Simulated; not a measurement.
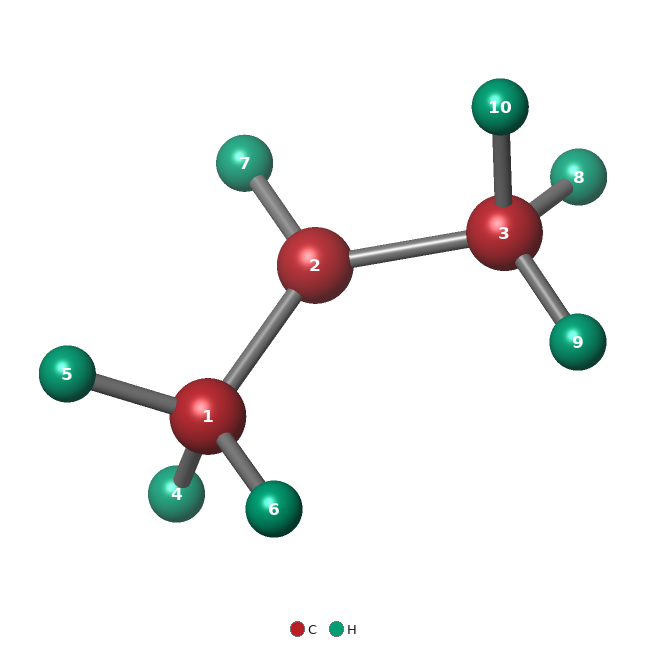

Atoms carry their numbers in the input. The species has charge +1 and is a spin singlet. The computed structure is the end point of a PBE-D4/def2-SVP optimisation. No frequency run is at hand to confirm it as a minimum.

> How are the neighbours of atom 1 arranged?

C1 has 4 neighbours (C2 at 1.44, H4 at 1.13, H5 at 1.12, H6 at 1.10 Å); the arrangement is tetrahedral.

> What is the geometry at C2?

C2 has 3 neighbours (C1 at 1.44, C3 at 1.44, H7 at 1.11 Å); the arrangement is trigonal planar.

Timing: the run behind this (10 atoms in its input) needed 20 s (wall time) on 2 threads of Arm Neoverse V2. The host was shared with other jobs. The program was a development build.
